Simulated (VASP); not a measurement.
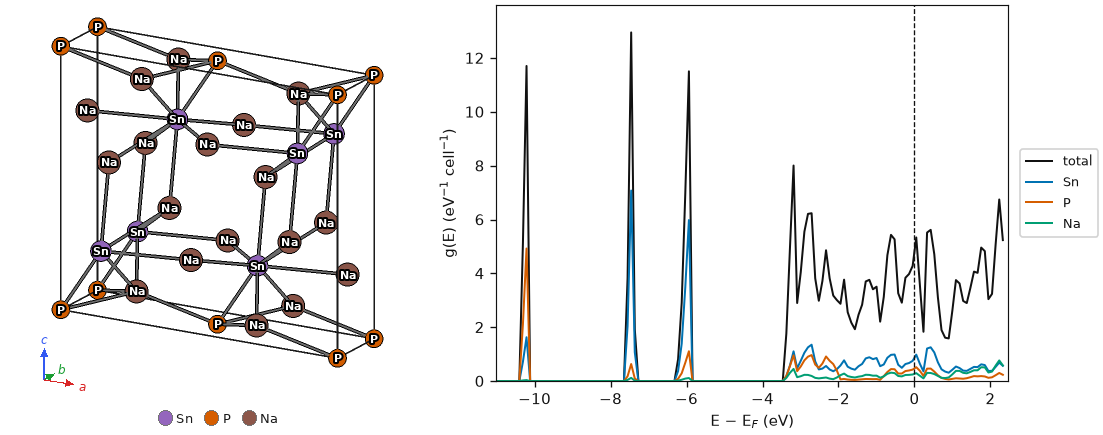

Density of states, beside the structure. Energies are counted from the Fermi level. The partial curves are projected inside the PAW spheres; the rest of the total lies in parts that aren't drawn and between the spheres.

System: Na₆Sn₂P, space group C2/m (No. 12), 9 atoms in the primitive cell; a = 5.55 Å, b = 5.81 Å, c = 9.44 Å, α = 82.91°, β = 90.00°, γ = 118.51°.

Method: LDA, VASP PAW LDA potentials, release 64 (Sn_d, P, Na_pv), no spin polarisation, no spin-orbit coupling, 5×5×3 k mesh in the self-consistent step, 520 eV cutoff, Methfessel-Paxton smearing of 0.021 eV (VASP).

Q: What is the density of states at the Fermi level?

A: It is a metal. The density of states is about 4.6 per eV and cell at the Fermi level (mean within 0.1 eV) and changes fast nearby: within 0.3 eV it runs from 1.8 to 5.3 per eV and cell.

The density of states was taken on a 8×8×5 mesh. Spin-orbit coupling is left out, which matters for Sn. The cell was built by a generator and needn't be a form met in nature. The cell was built from a pattern and not relaxed, so its bond lengths can be off.

Timing: the VASP run behind this (9 atoms in its input) took 11 min (wall time) on one MPI rank of Intel Xeon Platinum 8559C (Emerald Rapids). Command: `mpirun -np 1 vasp_std > vasp.out`. The host was shared with other jobs, which can slow a run.
